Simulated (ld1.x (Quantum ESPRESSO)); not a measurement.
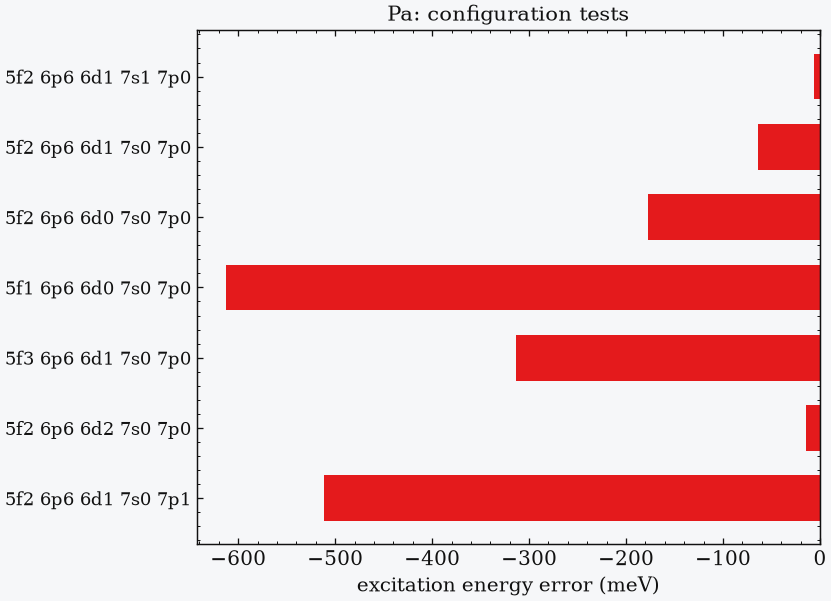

Fig. 1: Errors, all-electron minus pseudo, of the energies of valence configurations relative to the unpolarised reference 5f2 6p6 6d1 7s2 7p0.

- Worst configuration: 5f1 6p6 6d0 7s0 7p0 (charge +4): the error is -612 meV on an all-electron energy of +67.05 eV relative to the reference, or 0.91 %.
- Configurations within 10 meV and within 50 meV: 1 and 2 of 7.

**Pa: pseudopotential generation (part 1 of 2)**

Protactinium (Pa, Z = 91), core [Xe] 4f14 5d10 6s2, reference valence 5f2 6p6 6d1 7s2 7p0, valence charge 11. Computed at this level: TM potential, BLYP, scalar-relativistic, made with ld1.x (Quantum ESPRESSO) 7.5.

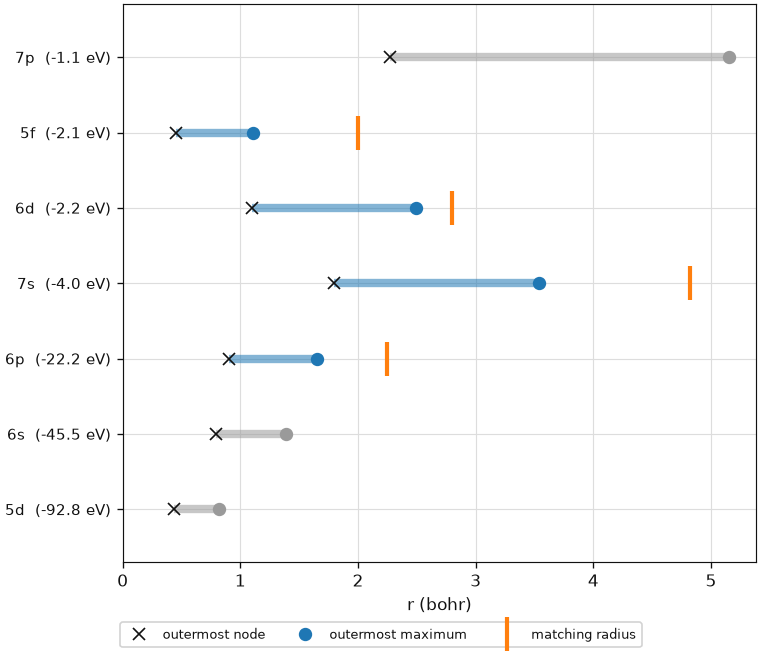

Fig. 2: Outer shells of the all-electron reference atom: each bar runs from the outermost node (or the nucleus) to the outermost maximum of u(r); the tick is the radius chosen for the pseudo-wave. Shells without a tick have no pseudo-wave of their own. Levels, nodes and maxima are from ld1.x, scalar-relativistic.

- Radii against the shells: 6p: 2.25 bohr, outside the maximum; 7s: 4.82 bohr, outside the maximum; 6d: 2.80 bohr, outside the maximum; 5f: 2.00 bohr, outside the maximum.

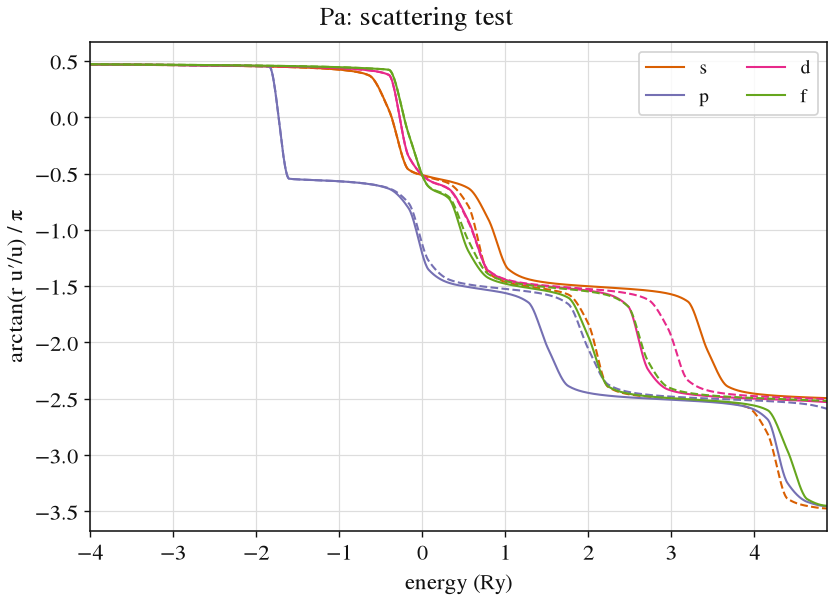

Fig. 3: Unwrapped phase arctan(r u′/u) in units of π against energy, all-electron (solid) and pseudo (dashed); the pseudo phase is matched to the all-electron one at the reference energy. Here u = r R(r). A near-vertical step is a level narrower than the spacing of the points behind the curves.

- Ghost states: Going away from the reference energies, the phases part by more than π/2 in: s at about 2.1 Ry (above its reference energy, pseudo phase lower); p at about 1.5 Ry (above its reference energy, pseudo phase higher); d at about 2.7 Ry (above its reference energy, pseudo phase higher); f at about 2.1 Ry (above its reference energy, pseudo phase higher). Such a step is either a state that only one of the two atoms has or an ordinary level shifted in energy. The separate test gives: no ghost state below the valence levels in the p, d, f, s channels.
- Range over which the phases agree within 0.05 rad: s: up to about 0.3 Ry; p: up to about -0.3 Ry; d: up to about 2.0 Ry; f: up to about 0.3 Ry.

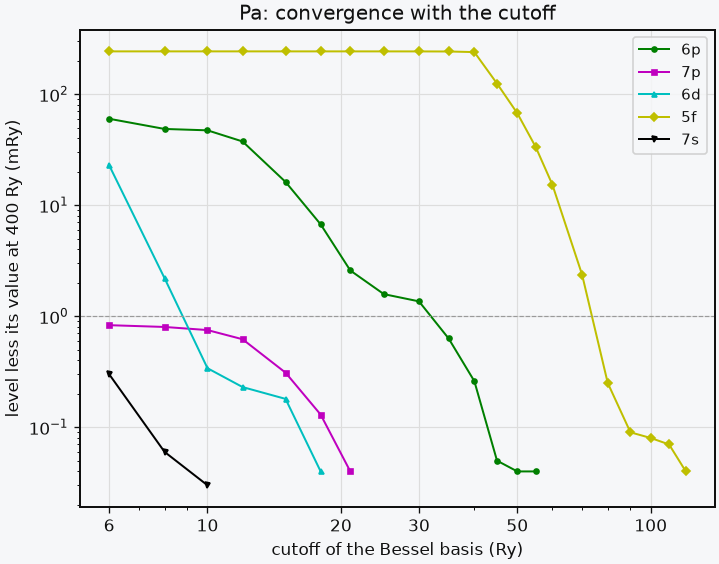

Fig. 4: The pseudo-atom Hamiltonian at the reference potential is diagonalised in spherical Bessel functions (20 bohr box) up to the cutoff. Curves: distance of each valence level from its value at 400 Ry.

- Cutoffs from which each level stays within 1 mRy: 6p: 35 Ry; 7p: 6 Ry or less; 6d: 10 Ry; 5f: 80 Ry; 7s: 6 Ry or less.
- Cutoffs for 10 and 1 mRy in the occupation-weighted sum of levels: 70 Ry and 80 Ry, on the ladder of cutoffs that was run.
- Hardest occupied shell: 5f: its level needs 80 Ry to come within 1 mRy, against 35 Ry for 6p.

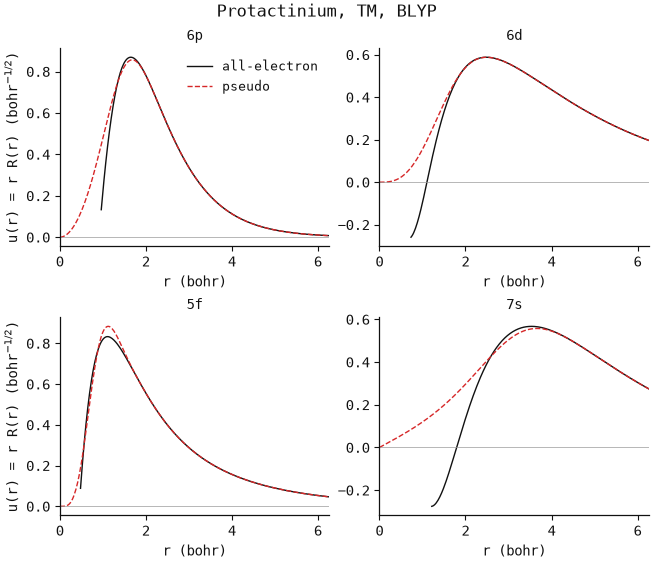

Fig. 5: All-electron valence functions (solid) with their pseudo partners (dashed). The innermost oscillations of some all-electron curves aren't drawn. Reference configuration 5f2 6p6 6d1 7s2 7p0.

- Matching radii: 6p at 2.25 bohr; 6d at 2.80 bohr; 5f at 2.00 bohr; 7s at 4.82 bohr. The curves merge smoothly, so the plot gives these only roughly.
- Nodes of the pseudo-waves: 6p has no node; 6d has no node; 5f has no node; 7s has no node.
- Cutoffs needed: 70 Ry (loose) and 80 Ry (tight), as the cutoffs, on a coarse ladder, from which the occupation-weighted sum of valence levels, in a spherical-Bessel basis at the reference potential, stays within 10 and 1 mRy of its value at 400 Ry.

These pictures come from the run below.

## Input file
```
 &input
   title='Pa', zed=91., rel=1, dft='BLYP', iswitch=3,
   config='[Rn] 5f2 6d1 7s2 7p0',
   nld=4, rlderiv=5.25, eminld=-4.0, emaxld=5.0, deld=0.02
 /
 &inputp
   pseudotype=2, tm=.true., lloc=0,
   nlcc=.true., new_core_ps=.true., rcore=0.90,
   file_pseudopw='Pa.UPF', file_wfcaegen='ae.wfc', file_wfcncgen='nc.wfc', file_beta='beta', file_chi='chi'
 /
4
6P  2  1   6.00   0.00  2.25  2.25  0.0
6D  3  2   1.00   0.00  2.80  2.80  0.0
5F  4  3   2.00   0.00  2.00  2.00  0.0
7S  1  0   2.00   0.00  4.82  4.82  0.0
 &test
   configts(1)='5f2 6p6 6d1 7s2 7p0'
 /
```

## Input of the test run
```
 &input
   title='Pa', zed=91., rel=1, dft='BLYP', iswitch=2,
   config='[Rn] 5f2 6d1 7s2 7p0'
 /
 &test
   file_pseudo='Pa.UPF', nconf=8,
   configts(1)='5f2 6p6 6d1 7s2 7p0',
   configts(2)='5f2 6p6 6d1 7s1 7p0',
   configts(3)='5f2 6p6 6d1 7s0 7p0',
   configts(4)='5f2 6p6 6d0 7s0 7p0',
   configts(5)='5f1 6p6 6d0 7s0 7p0',
   configts(6)='5f3 6p6 6d1 7s0 7p0',
   configts(7)='5f2 6p6 6d2 7s0 7p0',
   configts(8)='5f2 6p6 6d1 7s0 7p1'
 /
```

Launched with:
```bash
ld1.x < Pa.in > Pa.out
```

## The program's output
```
     Program LD1 v.7.5
     --------------------------- All-electron run ----------------------------

     Pa
     scalar relativistic calculation

     atomic number is 91.00
     dft =BLYP   lsd =0 sic =0 latt =0  beta=0.20 tr2=1.0E-14
     Exchange-correlation= BLYP
                           (   1   3   1   3   0   0   0)
     mesh =1291 r(mesh) = 100.90107 a.u. xmin = -7.00 dx = 0.01250
     1 Ry =  13.60569312 eV, c = 137.03599908

     n l     nl                  e(Ry)          e(Ha)          e(eV)
     1 0     1S 1( 2.00)     -8310.0549     -4155.0274   -113064.0565
     2 0     2S 1( 2.00)     -1547.2399      -773.6199    -21051.2711
     2 1     2P 1( 6.00)     -1289.3647      -644.6824    -17542.7005
     3 0     3S 1( 2.00)      -389.0960      -194.5480     -5293.9206
     3 1     3P 1( 6.00)      -317.3510      -158.6755     -4317.7802
     4 0     4S 1( 2.00)       -98.3638       -49.1819     -1338.3077
     4 1     4P 1( 6.00)       -74.9318       -37.4659     -1019.4994
     3 2     3D 1(10.00)      -254.2642      -127.1321     -3459.4403
     5 0     5S 1( 2.00)       -21.6402       -10.8201      -294.4296
     5 1     5P 1( 6.00)       -14.4513        -7.2257      -196.6201
     4 2     4D 1(10.00)       -51.0581       -25.5290      -694.6808
     6 0     6S 1( 2.00)        -3.3432        -1.6716       -45.4872
     5 2     5D 1(10.00)        -6.8217        -3.4109       -92.8140
     4 3     4F 1(14.00)       -25.6196       -12.8098      -348.5728
     6 1     6P 1( 6.00)        -1.6298        -0.8149       -22.1743
     5 3     5F 1( 2.00)        -0.1556        -0.0778        -2.1173
     6 2     6D 1( 1.00)        -0.1614        -0.0807        -2.1964
     7 0     7S 1( 2.00)        -0.2953        -0.1477        -4.0180
     7 1     7P 1( 0.00)        -0.0773        -0.0387        -1.0523

     final scf error:  5.6E-15 reached in  31 iterations

     Etot =  -54414.329220 Ry,  -27207.164610 Ha, -740344.664862 eV

     Ekin =   63792.192922 Ry,   31896.096461 Ha,  867937.000539 eV
     Encl = -137570.296792 Ry,  -68785.148396 Ha,-1871739.240985 eV
     Eh   =   20291.553636 Ry,   10145.776818 Ha,  276080.651753 eV
     Exc  =    -927.778986 Ry,    -463.889493 Ha,  -12623.076169 eV

     normalization and overlap integrals

     s(1S/1S) =  1.000000  <r> =   0.0139  <r2> =    0.0003  r(max) =   0.0082
     s(2S/2S) =  1.000000  <r> =   0.0582  <r2> =    0.0040  r(max) =   0.0492
     s(2P/2P) =  1.000000  <r> =   0.0541  <r2> =    0.0036  r(max) =   0.0419
     s(3S/3S) =  1.000000  <r> =   0.1502  <r2> =    0.0258  r(max) =   0.1390
     s(3P/3P) =  1.000000  <r> =   0.1543  <r2> =    0.0276  r(max) =   0.1407
     s(4S/4S) =  1.000000  <r> =   0.3258  <r2> =    0.1197  r(max) =   0.3093
     s(4P/4P) =  1.000000  <r> =   0.3507  <r2> =    0.1396  r(max) =   0.3293
     s(3D/3D) =  1.000000  <r> =   0.1403  <r2> =    0.0230  r(max) =   0.1152
     s(5S/5S) =  1.000000  <r> =   0.6817  <r2> =    0.5192  r(max) =   0.6467
     s(5P/5P) =  1.000000  <r> =   0.7680  <r2> =    0.6617  r(max) =   0.7147
     s(4D/4D) =  1.000000  <r> =   0.3643  <r2> =    0.1527  r(max) =   0.3334
     s(6S/6S) =  1.000000  <r> =   1.5081  <r2> =    2.5407  r(max) =   1.3863
     s(5D/5D) =  1.000000  <r> =   0.9069  <r2> =    0.9342  r(max) =   0.8201
     s(4F/4F) =  1.000000  <r> =   0.3623  <r2> =    0.1539  r(max) =   0.2906
     s(6P/6P) =  1.000000  <r> =   1.8653  <r2> =    3.9192  r(max) =   1.6514
     s(5F/5F) =  1.000000  <r> =   1.6207  <r2> =    3.4096  r(max) =   1.1070
     s(6D/6D) =  1.000000  <r> =   3.3599  <r2> =   13.5961  r(max) =   2.4946
     s(7S/7S) =  1.000000  <r> =   4.1424  <r2> =   19.4355  r(max) =   3.5400
     s(7P/7P) =  1.000000  <r> =   6.3479  <r2> =   46.6158  r(max) =   5.1507

     ------------------------ End of All-electron run ------------------------

     --------------------- Generating NC pseudopotential ---------------------

      Generating local pot.: lloc=0, matching radius rcloc =   4.8200

      Computing core charge for nlcc:

       r > 0.91 : true rho core
      Core charge pseudized with two Bessel functions
      Integrated core pseudo-charge :  31.62

      Wfc   6P  rcut= 2.257  Using Troullier-Martins method

      Wfc   6D  rcut= 2.827  Using Troullier-Martins method

      Wfc   5F  rcut= 1.992  Using Troullier-Martins method

     ------------------- End of pseudopotential generation -------------------

     --------------------------- All-electron run ----------------------------

     Pa
     scalar relativistic calculation

     atomic number is 91.00
     dft =BLYP   lsd =0 sic =0 latt =0  beta=0.20 tr2=1.0E-14
     Exchange-correlation= BLYP
                           (   1   3   1   3   0   0   0)
     mesh =1291 r(mesh) = 100.90107 a.u. xmin = -7.00 dx = 0.01250
     1 Ry =  13.60569312 eV, c = 137.03599908

     n l     nl                  e(Ry)          e(Ha)          e(eV)
     1 0     1S 1( 2.00)     -8310.0549     -4155.0274   -113064.0565
     2 0     2S 1( 2.00)     -1547.2399      -773.6199    -21051.2711
     2 1     2P 1( 6.00)     -1289.3647      -644.6824    -17542.7005
     3 0     3S 1( 2.00)      -389.0960      -194.5480     -5293.9206
     3 1     3P 1( 6.00)      -317.3510      -158.6755     -4317.7802
     4 0     4S 1( 2.00)       -98.3638       -49.1819     -1338.3077
     4 1     4P 1( 6.00)       -74.9318       -37.4659     -1019.4994
     3 2     3D 1(10.00)      -254.2642      -127.1321     -3459.4403
     5 0     5S 1( 2.00)       -21.6402       -10.8201      -294.4296
     5 1     5P 1( 6.00)       -14.4513        -7.2257      -196.6201
     4 2     4D 1(10.00)       -51.0581       -25.5290      -694.6808
     6 0     6S 1( 2.00)        -3.3432        -1.6716       -45.4872
     5 2     5D 1(10.00)        -6.8217        -3.4109       -92.8140
     4 3     4F 1(14.00)       -25.6196       -12.8098      -348.5728
     6 1     6P 1( 6.00)        -1.6298        -0.8149       -22.1743
     5 3     5F 1( 2.00)        -0.1556        -0.0778        -2.1173
     6 2     6D 1( 1.00)        -0.1614        -0.0807        -2.1964
     7 0     7S 1( 2.00)        -0.2953        -0.1477        -4.0180
     7 1     7P 1( 0.00)        -0.0773        -0.0387        -1.0523

     final scf error:  5.6E-15 reached in  31 iterations

     Etot =  -54414.329220 Ry,  -27207.164610 Ha, -740344.664862 eV

     Ekin =   63792.192922 Ry,   31896.096461 Ha,  867937.000539 eV
     Encl = -137570.296792 Ry,  -68785.148396 Ha,-1871739.240985 eV
     Eh   =   20291.553636 Ry,   10145.776818 Ha,  276080.651753 eV
     Exc  =    -927.778986 Ry,    -463.889493 Ha,  -12623.076169 eV

     normalization and overlap integrals

     s(1S/1S) =  1.000000  <r> =   0.0139  <r2> =    0.0003  r(max) =   0.0082
     s(2S/2S) =  1.000000  <r> =   0.0582  <r2> =    0.0040  r(max) =   0.0492
     s(2P/2P) =  1.000000  <r> =   0.0541  <r2> =    0.0036  r(max) =   0.0419
     s(3S/3S) =  1.000000  <r> =   0.1502  <r2> =    0.0258  r(max) =   0.1390
     s(3P/3P) =  1.000000  <r> =   0.1543  <r2> =    0.0276  r(max) =   0.1407
     s(4S/4S) =  1.000000  <r> =   0.3258  <r2> =    0.1197  r(max) =   0.3093
     s(4P/4P) =  1.000000  <r> =   0.3507  <r2> =    0.1396  r(max) =   0.3293
     s(3D/3D) =  1.000000  <r> =   0.1403  <r2> =    0.0230  r(max) =   0.1152
     s(5S/5S) =  1.000000  <r> =   0.6817  <r2> =    0.5192  r(max) =   0.6467
     s(5P/5P) =  1.000000  <r> =   0.7680  <r2> =    0.6617  r(max) =   0.7147
     s(4D/4D) =  1.000000  <r> =   0.3643  <r2> =    0.1527  r(max) =   0.3334
     s(6S/6S) =  1.000000  <r> =   1.5081  <r2> =    2.5407  r(max) =   1.3863
     s(5D/5D) =  1.000000  <r> =   0.9069  <r2> =    0.9342  r(max) =   0.8201
     s(4F/4F) =  1.000000  <r> =   0.3623  <r2> =    0.1539  r(max) =   0.2906
     s(6P/6P) =  1.000000  <r> =   1.8653  <r2> =    3.9192  r(max) =   1.6514
     s(5F/5F) =  1.000000  <r> =   1.6207  <r2> =    3.4096  r(max) =   1.1070
     s(6D/6D) =  1.000000  <r> =   3.3599  <r2> =   13.5961  r(max) =   2.4946
     s(7S/7S) =  1.000000  <r> =   4.1424  <r2> =   19.4355  r(max) =   3.5400
     s(7P/7P) =  1.000000  <r> =   6.3479  <r2> =   46.6158  r(max) =   5.1507

     ------------------------ End of All-electron run ------------------------

     Computing logarithmic derivative in   5.24833

       Warning: n=4, l=3 expected 0 nodes, found 1
       Setting wfc to zero for this iteration
       (This warning will only be printed once per wavefunction)

       Warning: n=2, l=1 expected 0 nodes, found 1
       Setting wfc to zero for this iteration
       (This warning will only be printed once per wavefunction)

     Computing logarithmic derivative in   5.24833
     Computing the partial wave expansion
       no projector for channel:   0
     R is outside the sphere for l=    1 j= 0.00
     R is outside the sphere for l=    2 j= 0.00
     R is outside the sphere for l=    3 j= 0.00

     ---------------------- Testing the pseudopotential ----------------------

     Pa
     scalar relativistic calculation

     atomic number is 91.00   valence charge is 11.00
     dft =BLYP   lsd =0 sic =0 latt =0  beta=0.20 tr2=1.0E-14
     mesh =1291 r(mesh) = 100.90107 xmin = -7.00 dx = 0.01250

     n l     nl             e AE (Ry)        e PS (Ry)    De AE-PS (Ry)
     4 3     5F   1( 2.00)       -0.15562       -0.15561       -0.00000
     2 1     6P   1( 6.00)       -1.62978       -1.62978        0.00000
     3 2     6D   1( 1.00)       -0.16143       -0.16143       -0.00000
     1 0     7S   1( 2.00)       -0.29532       -0.29532        0.00000
     3 1     7P   1( 0.00)       -0.07734       -0.06403       -0.01332  !

     eps = 4.8E-15  iter = 17

     Etot =  -54414.329220 Ry,  -27207.164610 Ha, -740344.664862 eV
     Etotps =  -147.368584 Ry,     -73.684292 Ha,   -2005.051733 eV

     Ekin =      29.495367 Ry,      14.747684 Ha,     401.304917 eV
     Encl =     -84.739990 Ry,     -42.369995 Ha,   -1152.946301 eV
     Ehrt =      47.851104 Ry,      23.925552 Ha,     651.047439 eV
     Ecxc =    -101.398502 Ry,     -50.699251 Ha,   -1379.596905 eV
     (Ecc =     -90.041940 Ry,     -45.020970 Ha,   -1225.083009 eV)
     Epseu=     -38.576563 Ry,     -19.288282 Ha,    -524.860883 eV

     ---------------------- End of pseudopotential test ----------------------
```

## Output of the test run (extracts)
```
     ---------------------- Testing the pseudopotential ----------------------

     Pa
     scalar relativistic calculation

     atomic number is 91.00   valence charge is 11.00
     dft =BLYP   lsd =0 sic =0 latt =0  beta=0.20 tr2=1.0E-14
     mesh =1291 r(mesh) = 100.90107 xmin = -7.00 dx = 0.01250

     n l     nl             e AE (Ry)        e PS (Ry)    De AE-PS (Ry)
     4 3     5F   1( 2.00)       -0.15562       -0.15561       -0.00000
     2 1     6P   1( 6.00)       -1.62978       -1.62979        0.00001
     3 2     6D   1( 1.00)       -0.16143       -0.16143       -0.00000
     1 0     7S   1( 2.00)       -0.29532       -0.29532        0.00000
     3 1     7P   1( 0.00)       -0.07734       -0.06403       -0.01332  !

     eps = 7.2E-15  iter = 12

     Etot =  -54414.329220 Ry,  -27207.164610 Ha, -740344.664864 eV
     Etotps =  -147.368587 Ry,     -73.684294 Ha,   -2005.051774 eV

     Ekin =      29.495364 Ry,      14.747682 Ha,     401.304865 eV
     Encl =     -84.739991 Ry,     -42.369995 Ha,   -1152.946311 eV
     Ehrt =      47.851105 Ry,      23.925552 Ha,     651.047446 eV
     Ecxc =    -101.398502 Ry,     -50.699251 Ha,   -1379.596904 eV
     (Ecc =     -90.041940 Ry,     -45.020970 Ha,   -1225.083009 eV)
     Epseu=     -38.576562 Ry,     -19.288281 Ha,    -524.860870 eV

     ---------------------- End of pseudopotential test ----------------------
```

(Continued in part 2.) Outcome of the run: generated; ld1.x warns of wrong node counts.

Run time: the run behind this needed 2.9 s (wall time) on one thread (processor not recorded).
